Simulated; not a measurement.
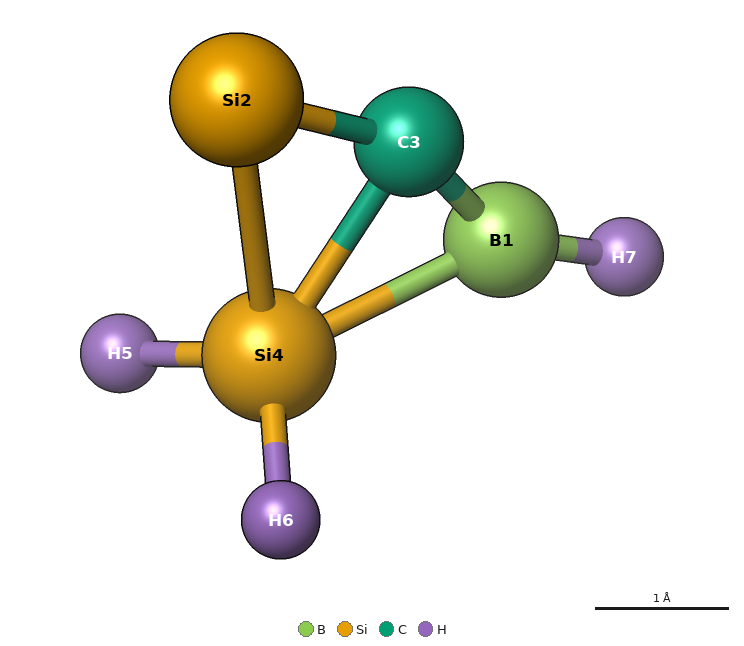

The view is orthographic, and the bar gives the scale. The geometry was computed by an optimisation with PBE0-D4/def2-TZVP. No frequency run is at hand to confirm it as a minimum.

Write Cartesian coordinates in Å in the frame of the picture: x to the right, y up, z towards the viewer, origin at the mean of the atomic positions.

```xyz
7
CH3BSi2
B    1.15   0.31  -0.56
Si  -0.84   1.36   1.53
C    0.45   1.05   0.43
Si  -0.60  -0.56   0.01
H   -1.72  -0.54  -0.95
H   -0.51  -1.80   0.82
H    2.07   0.18  -1.28
```

Cost: the PBE0-D4/def2-TZVP run behind this (7 atoms in its input) took 24 s on 2 threads of Arm Neoverse V1. The host was shared, so the time is rough. The program was a development build.
